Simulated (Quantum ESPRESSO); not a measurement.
# Gap and tunnelling decay at a withheld lattice constant: TlBr, caesium chloride type

How the rows were computed: Quantum ESPRESSO 7.5 (pw.x, pwcond.x with ikind = 0), PBE, GBRV ultrasoft, cubic crystals. κ is the slowest decay along [001] at mid-gap among three points across the current.

```tsv
a (Å)	gap on the mesh (eV)	κ (1/Å)
3.892	1.671	0.132
4.016	1.933	0.162
4.264	2.286	0.215
4.389	2.308	0.228
```

One more run was made and is withheld. What are gap and κ at a = 4.140 Å?

**Worked estimate.** A line through the rows at 4.016 and 4.264 Å gives a gap of 1.933 + 0.500 × (2.286 − 1.933) = 2.11 eV and κ = 0.188 1/Å. The two-band model κ = 0.5123 √(m* E_g/4) needs m* = 0.207 at 4.016 Å; with that mass and the new gap, κ = 0.169 1/Å.

What the calculation gave: The gap is 2.140 eV and κ = 0.189 1/Å. The line misses the gap by −0.031 eV and κ by −0.3 %; the two-band estimate misses κ by −10.5 %.

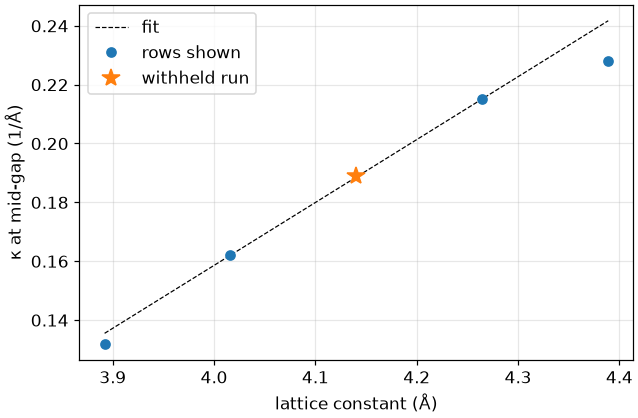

The rows shown, the fit and the withheld run.

**Limits.** The structure type is imposed. Local and semilocal gaps and decay constants are too small; no spin-orbit coupling. For an indirect gap m* is a fitting number alone.

Wall times in the study that this comes from, which may hold more runs than are used here (PBE, TlBr, 2 atoms), all on 2 MPI ranks of Intel Xeon Platinum 8375C at 2.90GHz (Ice Lake), shared host:

| program | run | k-mesh | cutoff | runs | wall time |
| --- | --- | --- | --- | --- | --- |
| Quantum ESPRESSO's pw.x | SCF | 6×6×6 | 40 Ry | 5 | 4.9 to 7.8 s each |
| Quantum ESPRESSO's pwcond.x | complex bands | – | – | 5 | 51 to 74 s each |

Each time is that of one step. Some steps read the files of earlier runs, which need not all be listed here.

[Logs are printed without paths, hosts, clocks, repeated set-up lines and the standing remarks that a program may print on its own settings, such as how far it seeks lower states.]
